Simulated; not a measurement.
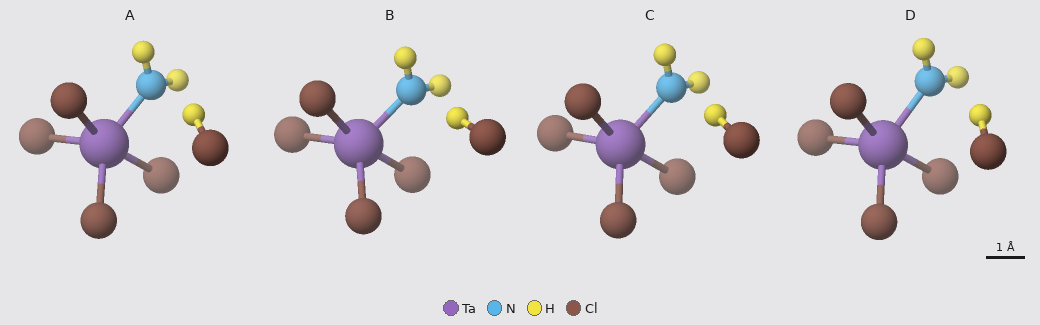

4 geometries from one relaxation of TaNH₃Cl₅, in shuffled order. Style: ball-and-stick. Shown from a free direction.

The run was meant to prepare an end point of a later path (reaction) calculation, from a guessed geometry; whether the relaxed structure still is that end point isn't judged here.

These are results of RKS PBE/def2-SVP, not measurements. (no spin polarisation; force threshold 0.03 eV/Å; at most 50 steps)

Put them in the order of the run, from the start to the converged end.

D, A, C, B. They are steps 0, 1, 3, 8, at +4.48 kcal/mol, +1.98 kcal/mol, +0.92 kcal/mol relative to the last. Over 8 geometry steps the energy falls by 4.48 kcal/mol. The largest force component goes from 1.6 to 0.0033 eV/Å. The largest move after the best rigid fit is that of a Cl atom, 0.64 Å. By element the largest moves are Cl 0.64 Å, H 0.32 Å, N 0.31 Å, Ta 0.16 Å. Among the contacts that change: N–Ta 2.107 → 2.005 Å, H–Ta 3.070 → 3.133 Å, Cl–H 1.344 → 1.318 Å, Cl–Ta 2.287 → 2.309 Å. Bond angles that change, for instance: N–Ta–Cl 139.6° → 120.2°, N–Ta–Cl 111.2° → 121.3°, Cl–Ta–Cl 109.2° → 118.5°. Cost: 22 s on 4 threads of Arm Neoverse V2, with other jobs on the host, peak memory 0.26 GiB.

Limits of the set-up: the start holds two separate molecules, 2.3 Å apart at their closest, whose relative position is a soft coordinate and is computed without a dispersion correction.
